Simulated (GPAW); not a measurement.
**[AlH4]− (SMILES [H][Al-]([H])([H])[H]): a chain of runs**

We compute a structure relaxation (revPBE-D3(BJ)/plane waves), then the harmonic vibrations (revPBE-D3(BJ)/plane waves) of [AlH4]−. The job is set up through an ASE script.

Program for the calculation: GPAW 26.7.0.

4 further runs of the same task are left out: 4 that didn't finish.

**1. The molecule**

[AlH4]− has 5 atoms, charge -1, and is taken as a singlet. SMILES: `[H][Al-]([H])([H])[H]`. All atoms were displaced at random from a relaxed shape. The run starts from this shape.

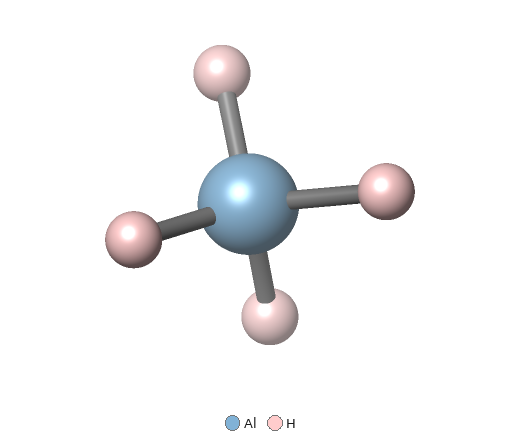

The structure, seen from a chosen angle (aluminium light blue, hydrogen pink).

**2. A geometry optimisation at revPBE-D3(BJ)/plane waves (scalar-relativistic datasets, plane-wave cutoff 400 eV) (run 1)**

Input file run.py:

```python
from ase.calculators.mixing import SumCalculator
from ase.io import write
from ase.io.zmatrix import parse_zmatrix
from ase.optimize import QuasiNewton
from dftd3.ase import DFTD3
from gpaw import GPAW, PW

# Set up the molecule
atoms = parse_zmatrix("""
Al
H 1 1.566193
H 1 1.686209 2 112.6533
H 1 1.603852 2 110.9087 3 -122.58418
H 1 1.63615 2 109.32622 4 -119.73878
""")
atoms.set_cell([12.0, 12.0, 12.0])
atoms.center()

# Ground state
calc = GPAW(mode=PW(400),
            xc='revPBE',
            maxiter=150,
            charge=-1,
            occupations={'name': 'fermi-dirac', 'width': 0.05},
            symmetry='off',
            txt='run.txt')
atoms.calc = SumCalculator([DFTD3(method='revPBE', damping='d3bj'), calc])

opt = QuasiNewton(atoms, trajectory='run.traj')
converged = opt.run(fmax=0.01, steps=60)
print('Converged:', converged)
print(f'Final energy: {atoms.get_potential_energy():.5f} eV')
print(f'r(H2-Al0)               {atoms.get_distance(2, 0):.4f} Ang')
print(f'r(H3-Al0) = {atoms.get_distance(3, 0):.4f} Ang')
write('relaxed.xyz', atoms)
```

Command:

```sh
python run.py
```

Log:

```text
Step[ FC]     Time          Energy          fmax
BFGSLineSearch:    0[  0] hh:mm:ss      -17.230031       1.1540
BFGSLineSearch:    1[  2] hh:mm:ss      -17.295886       0.3074
BFGSLineSearch:    2[  3] hh:mm:ss      -17.304890       0.1425
BFGSLineSearch:    3[  4] hh:mm:ss      -17.306491       0.0870
BFGSLineSearch:    4[  5] hh:mm:ss      -17.307335       0.0403
BFGSLineSearch:    5[  6] hh:mm:ss      -17.307577       0.0151
BFGSLineSearch:    6[  7] hh:mm:ss      -17.307642       0.0110
BFGSLineSearch:    7[  9] hh:mm:ss      -17.307693       0.0164
BFGSLineSearch:    8[ 10] hh:mm:ss      -17.307715       0.0105
BFGSLineSearch:    9[ 11] hh:mm:ss      -17.307735       0.0071
Converged: True
Final energy: -17.30774 eV
r(H2-Al0)               1.6599 Ang
r(H3-Al0) = 1.6609 Ang
```

run.txt:

```text
__  _  _
 | _ |_)|_||  |
 |__||  | ||/\| - 26.7.0

units:  Angstrom and eV
cores:  1
OpenMP: False

Versions:
  Python: 3.12.14
  ASE:    3.29.0
  Numpy:  2.5.5
  Scipy:  1.18.1
  Libxc:  7.0.0

        _gpaw.cpython-312-aarch64-linux-gnu.so

Input parameters:
  mode=PW(ecut=400.0),
  charge=-1,
  maxiter=150,
  occupations=Occupations(name='fermi-dirac', width=0.05),
  symmetry=Symmetry(point_group=False, time_reversal=False),
  xc=XC(name='revPBE')

Diagonalizing LCAO Hamiltonian
Converting LCAO to pw mode
        .----------------------------.
       /|                            |
      / |                            |
     /  |                            |
    /   |                            |
   /    |                            |
  /     |                            |
 *      |                            |
 |      |                            |
 |      |                            |
 |      |       HH                   |
 |      |         Al H               |
 |      |                            |
 |      |       H                    |
 |      |                            |
 |      .----------------------------.
 |     /                            /
 |    /                            /
 |   /                            /
 |  /                            /
 | /                            /
 |/                            /
 *----------------------------*

Atoms  # Å, Bohr magnetons
|   | symbol |        x |        y |        z |    initial magnetic moments |
|---|--------|----------|----------|----------|-----------------------------|
| 0 |     Al | 5.541629 | 5.625368 | 6.052438 | ( 0.0000,  0.0000,  0.0000) |
| 1 |      H | 7.107822 | 5.625368 | 6.052438 | ( 0.0000,  0.0000,  0.0000) |
| 2 |      H | 4.892178 | 7.181490 | 6.052438 | ( 0.0000,  0.0000,  0.0000) |
| 3 |      H | 4.969246 | 4.818510 | 7.314855 | ( 0.0000,  0.0000,  0.0000) |
| 4 |      H | 5.000151 | 4.908222 | 4.685145 | ( 0.0000,  0.0000,  0.0000) |

Unit cell  # Å
| periodic |         x |         y |         z |   lengths |    angles |
|----------|-----------|-----------|-----------|-----------|-----------|
|       no | 12.000000 |  0.000000 |  0.000000 | 12.000000 | 90.000000 |
|       no |  0.000000 | 12.000000 |  0.000000 | 12.000000 | 90.000000 |
|       no |  0.000000 |  0.000000 | 12.000000 | 12.000000 | 90.000000 |

Number of symmetries: 1
Symmetry operations  # r_c * U_cc + t_c -> r_c
|   | kind |            matrix            |
|---|------|------------------------------|
| 0 |  E   |  1, 0, 0,  0, 1, 0,  0, 0, 1 |

BZ-sampling:
  Number of BZ points: 1
  Number of IBZ points: 1

  Monkhorst-Pack size: [1, 1, 1]
  Monkhorst-Pack shift: [0, 0, 0]

K-points  # in reciprocal-cell coordinates
|   |                                coordinates |     weight |
|---|--------------------------------------------|------------|
| 0 | (  0.00000000,   0.00000000,   0.00000000) | 1.00000000 |

Plane wave coefficients: 15720
Cutoff: 400.0 eV

Spin-components: 1 (collinear spins)
Bands:           8
Projectors:      17
Spin-degeneracy: 2
Datatype:        float64

  Storage: CPU
  Wave functions: 2_012_160 bytes (2_012_160 per core)
  Projectors: 5_533_440 bytes (5_533_440 per core)

Parallelization:
  kpt:    1
  domain: 1
  band:   1

Density:
  Valence electrons: 7.0
  Components: 1
  Grid points: [56 56 56]
  Charge: -1.0  # |e|

Potential:
  Grid points: [56 56 56]

species:
  Al:
    name:    Aluminium
    Z:       13.0
    valence: 3
    core:    10
    charge:  0.0  # [|e|]
    file:    Al.revPBE.gz
    compensation charges:
      type: gauss
      rc: 0.34  # [Å]
      lmax: 2
    cutoffs:
      filter: 1.91  # [Å]
      core: 2.36  # [Å]
    projectors
    | kind |    occ | energy [eV] | rcut [Å] |
    |------|--------|-------------|----------|
    |   3s |  2.000 |      -7.723 |    1.085 |
    |   3p |  1.000 |      -2.699 |    1.085 |
    |    s |        |      19.489 |    1.085 |
    |    p |        |      24.513 |    1.085 |
    |    d |        |       0.000 |    1.085 |

    Using partial waves for Al as LCAO basis

  H:
    name:    Hydrogen
    Z:       1.0
    valence: 1
    core:    0
    charge:  0.0  # [|e|]
    file:    H.revPBE.gz
    compensation charges:
      type: gauss
      rc: 0.15  # [Å]
      lmax: 2
    cutoffs:
      filter: 0.85  # [Å]
      core: 0.53  # [Å]
    projectors
    | kind |    occ | energy [eV] | rcut [Å] |
    |------|--------|-------------|----------|
    |   1s |  1.000 |      -6.547 |    0.476 |
    |    s |        |      20.664 |    0.476 |
    |    p |        |       0.000 |    0.476 |

    Using partial waves for H as LCAO basis

Reference energy: -6656.362908  # eV

eigensolver:
  PPCG
  Converge bands: occupied
  niter=2

density mixing:
  MSR1-Mixer
  Pratt-step length: 0.05
  Maximum mixing coefficient: 0.75
  Old densities: 10
  SVD Regularization: 0.005
  Good broyden scale: 1.0
  Trust region scale: 1.0
  Backstep threshold: 4.0
  History deletion threshold: 6.0
  Fourier metric: weight=20.0, sigma=0.015

occupation numbers:
  Fermi-Dirac:
    width: 0.0500  # eV

poisson solver:
  ecut: 3200.0  # eV
  # using Gaussian-shaped compensation charge: e^(-alpha r^2)
  alpha: 0.089554096691659   # bohr^-2
xc functional:
  name: revPBE with 2 nearest neighbor stencil

Initialization done in: 0.839 s

convergence criteria:
- Maximum [total energy] change in last 3 cyles: 0.0005 eV / valence electron
- Maximum integral of absolute [dens]ity change: 0.0001 electrons / valence electron
- Maximum integral of absolute [eigenst]ate change: 4e-08 eV^2 / valence electron
maximum number of iterations: 150

SCF iterations
|iter     |     time |      energy | eigst |  dens |
|---------|----------|-------------|-------|-------|
|iter:   1| 00:00:01 |  -17.455140 | -0.11 |       |
|iter:   2| 00:00:01 |  -17.408275 | -1.76 | -0.60 |
|iter:   3| 00:00:02 |  -17.103318 | -1.25 | -0.63 |
[... 5 lines of this table left out ...]
|iter:   9| 00:00:06 |  -17.119367c| -7.42c| -4.39c|

Converged in 9 steps
SCF loop duration: 5.360 s (0.596 s/step)
Energy contributions relative to reference atoms: (reference = -6656.362908)

Energy contributions:
  Kinetic:          21.136358
  Coulomb:         -18.600938
  Zero:             -0.013044
  External:          0.000000
  Xc:              -19.641743
  Entropy:          -0.000000
  Spinorbit:         0.000000
  ----------------------------
  Free energy:     -17.119367
  Extrapolated:    -17.119367

dipole moment: (-5.432596, -5.652263, -6.004404)  # |e|*Ang

Fermi level: 0.961
Eigenvalues  # (at kpt = [0.000, 0.000, 0.000])
| band index |      eig [eV] | occ [0-2] |
|------------|---------------|-----------|
|          0 |        -4.243 |     2.000 |
|          1 |        -1.109 |     2.000 |
|          2 |        -0.959 |     2.000 |
[... 4 lines of this table left out ...]
|          7 |         3.211 |     0.000 |

Gap: 2.942 eV
Transition (v -> c):
  (s=0, k=0, n=3, [0.00, 0.00, 0.00]) -> (s=0, k=0, n=4, [0.00, 0.00, 0.00])
No difference between direct/indirect transitions
vacuum-level: 2.087  # V

Forces  # eV/Ang
|        x |        y |        z |
|----------|----------|----------|
| -0.97137 |  0.50956 | -0.36699 |  # Al   0
|  1.07349 |  0.07059 |  0.03973 |  # H    1
|  0.15135 | -0.10530 |  0.06212 |  # H    2
| -0.19300 | -0.30590 |  0.53817 |  # H    3
| -0.07693 | -0.17895 | -0.27254 |  # H    4

Force computation time: 0.456  # s
        .----------------------------.
       /|                            |
      / |                            |
     /  |                            |
    /   |                            |
   /    |                   
[... cut ...]
      |       H                    |
 |      |                            |
 |      .----------------------------.
 |     /                            /
 |    /                            /
 |   /                            /
 |  /                            /
 | /                            /
 |/                            /
 *----------------------------*

Atoms  # Å, Bohr magnetons
|   | symbol |        x |        y |        z |    initial magnetic moments |
|---|--------|----------|----------|----------|-----------------------------|
| 0 |     Al | 5.499641 | 5.629332 | 6.031480 | ( 0.0000,  0.0000,  0.0000) |
| 1 |      H | 7.158531 | 5.659034 | 6.055935 | ( 0.0000,  0.0000,  0.0000) |
| 2 |      H | 4.916727 | 7.183944 | 6.068760 | ( 0.0000,  0.0000,  0.0000) |
| 3 |      H | 4.938801 | 4.797460 | 7.356211 | ( 0.0000,  0.0000,  0.0000) |
| 4 |      H | 4.977646 | 4.874364 | 4.646671 | ( 0.0000,  0.0000,  0.0000) |

Unit cell  # Å
| periodic |         x |         y |         z |   lengths |    angles |
|----------|-----------|-----------|-----------|-----------|-----------|
|       no | 12.000000 |  0.000000 |  0.000000 | 12.000000 | 90.000000 |
|       no |  0.000000 | 12.000000 |  0.000000 | 12.000000 | 90.000000 |
|       no |  0.000000 |  0.000000 | 12.000000 | 12.000000 | 90.000000 |

Initialization done in: 0.508 s

convergence criteria:
- Maximum [total energy] change in last 3 cyles: 0.0005 eV / valence electron
- Maximum integral of absolute [dens]ity change: 0.0001 electrons / valence electron
- Maximum integral of absolute [eigenst]ate change: 4e-08 eV^2 / valence electron
maximum number of iterations: 150

SCF iterations
|iter     |     time |      energy | eigst |  dens |
|---------|----------|-------------|-------|-------|
|iter:   1| 00:00:50 |  -17.198633c| -5.46 |       |
|iter:   2| 00:00:51 |  -17.198632c| -7.34 | -3.30 |
|iter:   3| 00:00:52 |  -17.198628c| -6.19 | -3.33 |
|iter:   4| 00:00:52 |  -17.198628c| -7.66c| -3.88 |
|iter:   5| 00:00:53 |  -17.198628c| -7.95c| -4.18c|

Converged in 5 steps
SCF loop duration: 2.608 s (0.522 s/step)
Energy contributions relative to reference atoms: (reference = -6656.362908)

Energy contributions:
  Kinetic:          17.358132
  Coulomb:         -15.679256
  Zero:             -0.011970
  External:          0.000000
  Xc:              -18.865534
  Entropy:          -0.000000
  Spinorbit:         0.000000
  ----------------------------
  Free energy:     -17.198628
  Extrapolated:    -17.198628

dipole moment: (-5.486673, -5.620903, -6.032843)  # |e|*Ang

Fermi level: 0.911
Eigenvalues  # (at kpt = [0.000, 0.000, 0.000])
| band index |      eig [eV] | occ [0-2] |
|------------|---------------|-----------|
|          0 |        -4.188 |     2.000 |
|          1 |        -0.990 |     2.000 |
|          2 |        -0.989 |     2.000 |
[... 4 lines of this table left out ...]
|          7 |         3.209 |     0.000 |

Gap: 3.115 eV
Transition (v -> c):
  (s=0, k=0, n=3, [0.00, 0.00, 0.00]) -> (s=0, k=0, n=4, [0.00, 0.00, 0.00])
No difference between direct/indirect transitions
vacuum-level: 2.091  # V

Forces  # eV/Ang
|        x |        y |        z |
|----------|----------|----------|
| -0.00993 |  0.00091 |  0.00354 |  # Al   0
|  0.00877 | -0.00431 |  0.00079 |  # H    1
| -0.00714 |  0.00177 | -0.00102 |  # H    2
| -0.00246 | -0.00481 |  0.00477 |  # H    3
| -0.00382 | -0.00458 | -0.00650 |  # H    4

Force computation time: 0.447  # s
        .----------------------------.
       /|                            |
      / |                            |
     /  |                            |
    /   |                            |
   /    |                            |
  /     |                            |
 *      |                            |
 |      |                            |
 |      |                            |
 |      |       HH                   |
 |      |         Al  H              |
 |      |                            |
 |      |       H                    |
 |      |                            |
 |      .----------------------------.
 |     /                            /
 |    /                            /
 |   /                            /
 |  /                            /
 | /                            /
 |/                            /
 *----------------------------*

Atoms  # Å, Bohr magnetons
|   | symbol |        x |        y |        z |    initial magnetic moments |
|---|--------|----------|----------|----------|-----------------------------|
| 0 |     Al | 5.498306 | 5.629516 | 6.032034 | ( 0.0000,  0.0000,  0.0000) |
| 1 |      H | 7.157877 | 5.657521 | 6.055909 | ( 0.0000,  0.0000,  0.0000) |
| 2 |      H | 4.915024 | 7.183120 | 6.068335 | ( 0.0000,  0.0000,  0.0000) |
| 3 |      H | 4.938573 | 4.796747 | 7.355525 | ( 0.0000,  0.0000,  0.0000) |
| 4 |      H | 4.977455 | 4.874120 | 4.647670 | ( 0.0000,  0.0000,  0.0000) |

Unit cell  # Å
| periodic |         x |         y |         z |   lengths |    angles |
|----------|-----------|-----------|-----------|-----------|-----------|
|       no | 12.000000 |  0.000000 |  0.000000 | 12.000000 | 90.000000 |
|       no |  0.000000 | 12.000000 |  0.000000 | 12.000000 | 90.000000 |
|       no |  0.000000 |  0.000000 | 12.000000 | 12.000000 | 90.000000 |

Initialization done in: 0.506 s

convergence criteria:
- Maximum [total energy] change in last 3 cyles: 0.0005 eV / valence electron
- Maximum integral of absolute [dens]ity change: 0.0001 electrons / valence electron
- Maximum integral of absolute [eigenst]ate change: 4e-08 eV^2 / valence electron
maximum number of iterations: 150

SCF iterations
|iter     |     time |      energy | eigst |  dens |
|---------|----------|-------------|-------|-------|
|iter:   1| 00:00:54 |  -17.198648c| -4.84 |       |
|iter:   2| 00:00:54 |  -17.198646c| -6.74 | -3.04 |
|iter:   3| 00:00:55 |  -17.198634c| -5.83 | -3.07 |
|iter:   4| 00:00:56 |  -17.198633c| -6.71 | -3.49 |
|iter:   5| 00:00:56 |  -17.198633c| -7.91c| -3.85 |
|iter:   6| 00:00:57 |  -17.198633c| -8.55c| -4.70c|

Converged in 6 steps
SCF loop duration: 3.278 s (0.546 s/step)
Energy contributions relative to reference atoms: (reference = -6656.362908)

Energy contributions:
  Kinetic:          17.395121
  Coulomb:         -15.708201
  Zero:             -0.011980
  External:          0.000000
  Xc:              -18.873573
  Entropy:          -0.000000
  Spinorbit:         0.000000
  ----------------------------
  Free energy:     -17.198633
  Extrapolated:    -17.198633

dipole moment: (-5.486770, -5.619465, -6.032365)  # |e|*Ang

Fermi level: 0.911
Eigenvalues  # (at kpt = [0.000, 0.000, 0.000])
| band index |      eig [eV] | occ [0-2] |
|------------|---------------|-----------|
|          0 |        -4.188 |     2.000 |
|          1 |        -0.990 |     2.000 |
|          2 |        -0.989 |     2.000 |
[... 4 lines of this table left out ...]
|          7 |         3.209 |     0.000 |

Gap: 3.115 eV
Transition (v -> c):
  (s=0, k=0, n=3, [0.00, 0.00, 0.00]) -> (s=0, k=0, n=4, [0.00, 0.00, 0.00])
No difference between direct/indirect transitions
vacuum-level: 2.091  # V

Forces  # eV/Ang
|        x |        y |        z |
|----------|----------|----------|
|  0.00371 | -0.00578 | -0.00196 |  # Al   0
|  0.00374 | -0.00088 |  0.00172 |  # H    1
| -0.00838 |  0.00880 |  0.00070 |  # H    2
| -0.00650 | -0.00687 |  0.01267 |  # H    3
| -0.00699 | -0.00639 | -0.01178 |  # H    4

Force computation time: 0.465  # s

timing:  # [seconds]
  Total:  57.762  # ━━━━━━━━━━━━━━━━━━━━━━━━━━━━━━━━━━━━━━━━━━━━━━━━━━━━━━━━━
  Init:    0.838  # ━
  SCF:    45.424  # ━━━━━━━━━━━━━━━━━━━━━━━━━━━━━━━━━━━━━━━━━━━━━
  Forces:  5.538  # ━━━━━╸
  Move:    5.628  # ━━━━━╸
```

Run time: 58 s. Hardware: 1 thread of Arm Neoverse V2, shared host; peak memory 0.44 GiB.

Steps, from the record of the run:

```tsv
step	energy from the first frame kept (eV)	largest force (eV/Å)
0	0.0000	1.1540
1	-0.0659	0.3074
2	-0.0749	0.1425
3	-0.0765	0.0870
4	-0.0773	0.0403
5	-0.0775	0.0151
6	-0.0776	0.0110
7	-0.0777	0.0164
8	-0.0777	0.0105
9	-0.0777	0.0071
```

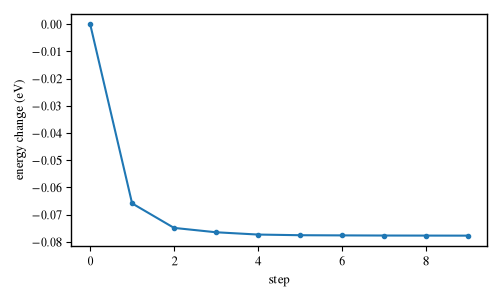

Energy along the run.

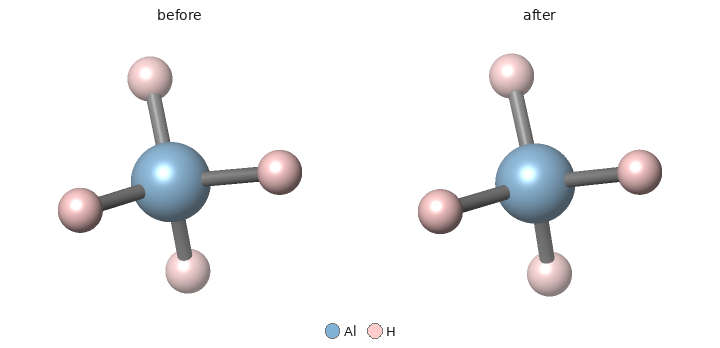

Before and after, at one scale.

After the run. Bond lengths: Al1–H2 1.660 Å, Al1–H3 1.660 Å, Al1–H4 1.661 Å, Al1–H5 1.661 Å. Angles: H2–Al1–H3 109.6°, H2–Al1–H4 109.5°, H2–Al1–H5 109.5°, H3–Al1–H4 109.5°, H3–Al1–H5 109.5°, H4–Al1–H5 109.3°.

(Continued in part 2 of 2.)
